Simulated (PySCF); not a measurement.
# One shape, several levels: triplet GeH2O

Wanted: a comparison of 6 runs (UHF/STO-3G, UHF/3-21G, U-revPBE/cc-pVTZ, UB2PLYP/cc-pVTZ, UB3LYP/cc-pVTZ, UPBE0/cc-pVTZ) of triplet GeH2O. The job is set up through a Python script.

The results are computed with PySCF 2.14.0.

2 further runs of the same task are left out: 2 set aside as unsound or not needed. Runs told in other sessions of the task aren't counted.

## Step 1: The molecule

GeH2O has 4 atoms, charge 0, and is taken as a triplet. SMILES of the parent species: `[O]=[GeH2]`. Geometry: a GFN2-xTB relaxation, a rough one for these elements and not checked as a minimum. That shape belongs to the parent species and isn't relaxed for this state.

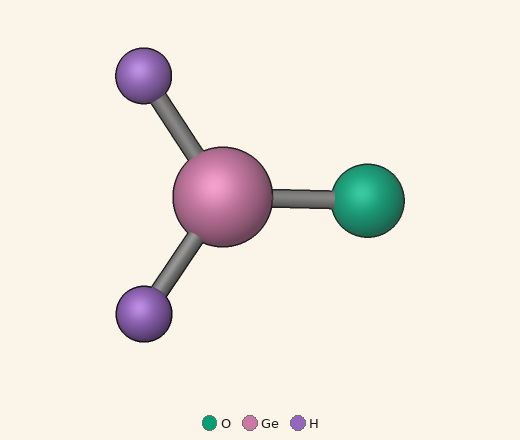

Viewed from a chosen angle; oxygen teal, germanium pink, hydrogen purple.

## Step 2: The energy at UHF/STO-3G (run 1)

Contents of input.py:

```python
from pyscf import gto, scf

system = gto.M(
    atom='''
O   -0.057340  -0.939430   1.305970
Ge  -0.001210  -0.020580   0.028630
H   -1.112200   0.070350  -1.011580
H    1.170750   0.889670  -0.323020
''',
    basis='sto-3g',
    verbose=4,
    max_memory=1860,
    charge=0,
    spin=2,
)

mf = scf.UHF(system)
mf.conv_tol = 1e-10
mf.kernel()
if not mf.converged:
    mf = mf.newton().run(mf.mo_coeff, mf.mo_occ)

e_final = mf.e_tot
print('E(%s) = %.9f' % ('HF', e_final))
```

Command:

```
$ OMP_NUM_THREADS=1 python input.py
```

Output:

```text
PySCF version 2.14.0

[... 39 lines left out ...]
WARN: HOMO -0.200648162200001 >= LUMO -0.520567641372114
[... 54 lines left out ...]
converged SCF energy = -2126.63873555975  <S^2> = 2.0092533  2S+1 = 3.0061626
E(HF) = -2126.638735560
```

Wall time 0.56 s (1 thread of Arm Neoverse V2, shared host); peak memory 0.099 GiB.

## Step 3: The energy at UHF/3-21G (run 2)

Contents of input.py:

```python
from pyscf import gto

mol = gto.M(
    atom='''
O       -0.057340      -0.939430       1.305970
Ge      -0.001210      -0.020580       0.028630
H       -1.112200       0.070350      -1.011580
H        1.170750       0.889670      -0.323020
''',
    spin=2,
    basis='3-21g',
    max_memory=1860,
    charge=0,
    verbose=3,
)

mf = mol.UHF()
mf.conv_tol = 1e-10
mf.kernel()
if not mf.converged:
    mf = mf.newton().run(mf.mo_coeff, mf.mo_occ)

energy = mf.e_tot
print('E = %.10f Eh' % energy)
```

Command:

```
$ OMP_NUM_THREADS=1 python input.py
```

Output:

```text
WARN: HOMO -0.0580304689720896 >= LUMO -0.377581014820585

converged SCF energy = -2140.8116892593  <S^2> = 2.0104062  2S+1 = 3.0069295
E = -2140.8116892593 Eh
```

Run time: 0.75 s. Hardware: 1 thread of Arm Neoverse V2, shared host; peak memory 0.12 GiB.

## Step 4: A single-point energy at U-revPBE/cc-pVTZ (run 3)

Contents of job.py:

```python
from pyscf import gto, dft

mol = gto.M(
    atom='O -0.057340 -0.939430 1.305970; Ge -0.001210 -0.020580 0.028630; H -1.112200 0.070350 -1.011580; H 1.170750 0.889670 -0.323020',
    max_memory=1860,
    spin=2,
    verbose=4,
    basis='cc-pvtz',
    charge=0,
)

ks = dft.UKS(mol, xc='revpbe')
ks.conv_tol = 1e-10
ks.grids.level = 5
ks.kernel()
if not ks.converged:
    ks = ks.newton().run(ks.mo_coeff, ks.mo_occ)

etot = ks.e_tot
print('Final energy', etot)
```

Command:

```
$ OMP_NUM_THREADS=1 python job.py
```

Output:

```text
PySCF version 2.14.0

[... 65 lines left out ...]
[... the frontier-level lines of each cycle are left out ...]
[... 17 lines left out ...]
[... 17 lines left out ...]
[... 17 lines left out ...]
[... 1 line left out ...]
cycle= 12 E= -2153.14366405152  delta_E= -2.02e-10  |g|= 3.56e-06  |ddm|= 2.22e-05


cycle= 13 E= -2153.14366405153  delta_E= -5.46e-12  |g|= 1.82e-06  |ddm|= 5.99e-06


Extra cycle  E= -2153.14366405153  delta_E= -4.55e-13  |g|= 4.36e-06  |ddm|= 5.04e-06
converged SCF energy = -2153.14366405153  <S^2> = 2.0043231  2S+1 = 3.0028807
Final energy -2153.143664051528
```

Run time: 23 s. Hardware: 1 thread of Arm Neoverse V2, shared host; peak memory 0.52 GiB.

Runs 4 to 5 aren't shown in full; the table further down has their settings and results.

## Step 5: The energy at UPBE0/cc-pVTZ (run 6)

Contents of mol.xyz:

```xyz
4

O     -0.057340    -0.939430     1.305970
Ge    -0.001210    -0.020580     0.028630
H     -1.112200     0.070350    -1.011580
H      1.170750     0.889670    -0.323020
```

Contents of input.py:

```python
from pyscf import gto, dft

system = gto.M(
    atom='mol.xyz',
    max_memory=1860,
    verbose=3,
    spin=2,
    basis='cc-pvtz',
    charge=0,
)

mf = dft.UKS(system)
mf.xc = 'pbe0'
mf.grids.level = 5
mf.conv_tol = 1e-10
mf.kernel()
if not mf.converged:
    mf = mf.newton().run(mf.mo_coeff, mf.mo_occ)

e_tot = mf.e_tot
print('Final energy', e_tot)
```

Command:

```
$ OMP_NUM_THREADS=1 python input.py
```

Output:

```text
WARN: HOMO -0.105104777713898 >= LUMO -0.336795711951895

WARN: HOMO -0.167584339818655 >= LUMO -0.262177177788079

WARN: HOMO -0.162588873147646 >= LUMO -0.204444978166041

WARN: HOMO -0.169618830768856 >= LUMO -0.210380424766658

WARN: HOMO -0.167326700547356 >= LUMO -0.205336387095642

WARN: HOMO -0.168678144819879 >= LUMO -0.203631977932215

WARN: HOMO -0.168842197309463 >= LUMO -0.202920119713317

WARN: HOMO -0.168680091722461 >= LUMO -0.202587543575257

WARN: HOMO -0.168805933445155 >= LUMO -0.202663369217673

WARN: HOMO -0.168793347240202 >= LUMO -0.202678814398711

WARN: HOMO -0.168794721203133 >= LUMO -0.202677889676979

WARN: HOMO -0.16879465210704 >= LUMO -0.202677898852407

WARN: HOMO -0.168794634699569 >= LUMO -0.202677969887405

converged SCF energy = -2152.98179736971  <S^2> = 2.0070244  2S+1 = 3.0046793
Final energy -2152.981797369714
```

It took 25 s on 1 thread of Arm Neoverse V2, shared host; peak memory 0.52 GiB.

## Step 6: Overview of the runs

```
run             level  integration grid  frozen core orbitals   energy (Eh)  dipole moment (D)  HOMO energy (eV)   ⟨S²⟩  wall time
  1        UHF/STO-3G                 –                     –  -2126.638736               0.79             -4.01  2.009     0.56 s
  2         UHF/3-21G                 –                     –  -2140.811689               1.33             -6.71  2.010     0.75 s
  3  U-revPBE/cc-pVTZ                 5                     –  -2153.143664               1.39             -3.56  2.004       23 s
  4   UB2PLYP/cc-pVTZ                 5                    10  -2152.884855               0.84             -5.34  2.010       26 s
  5    UB3LYP/cc-pVTZ                 5                     –  -2153.373311               1.23             -4.32  2.006       25 s
  6     UPBE0/cc-pVTZ                 5                     –  -2152.981797               1.11             -4.59  2.007       25 s
```

## Step 7: Outcome

| quantity | value |
| --- | --- |
| run 6: total energy | -2152.98180 Eh |
| run 6: dipole moment | 1.11 D |
| run 6: HOMO energy (highest over α and β) | -4.59 eV |
| run 6: ⟨S²⟩ | 2.007 |

The dipole moment (its size) runs from 0.79 D (UHF/STO-3G) to 1.39 D (U-revPBE/cc-pVTZ). The two ends differ in method and basis. Totals of different functionals can't be ranked against each other. In run 1 the basis is minimal, so the values are rough. All runs together took 1.7 min, the longest 26 s.
